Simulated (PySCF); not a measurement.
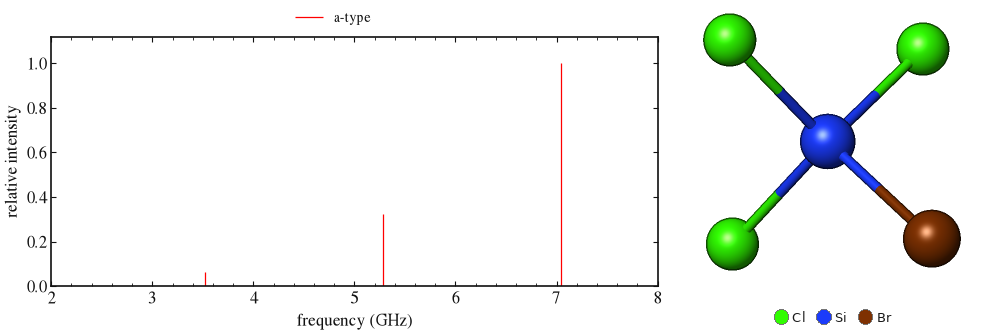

SiBrCl₃, SMILES Cl[Si](Cl)(Cl)Br. Simulated rotational absorption lines between 2 and 8 GHz at 10 K: rigid rotor with the equilibrium constants and dipole of one optimised conformer (PBE0-D3(BJ)/def2-SVP, PySCF), commonest isotopes; no centrifugal distortion, hyperfine structure, internal rotation or nuclear-spin weights; lines within 1 MHz of each other are summed. Lines of different type are drawn apart.

Q: What are the rotational constants, and what kind of rotor is it?

A: Rotational constants A, B, C = 1.311, 0.8810, 0.8810 GHz; Ray's κ = −1.00, a prolate symmetric top.

Q: Which dipole components drive the lines?

A:
|μa|, |μb|, |μc| = 0.19, 0.00, 0.00 D; a-type lines carry 100 % of the intensity in this range.

Known limits of this run: coarse grid, loose stop and no frequency check, small forces are noise and the end may be a saddle.

Timing: the PBE0-D3(BJ)/def2-SVP geometry optimisation behind this (5 atoms in its input) needed 42 s of wall time on one thread of Arm Neoverse V1, with a peak memory of 0.42 GiB. The host was shared with other jobs, which can slow a run.
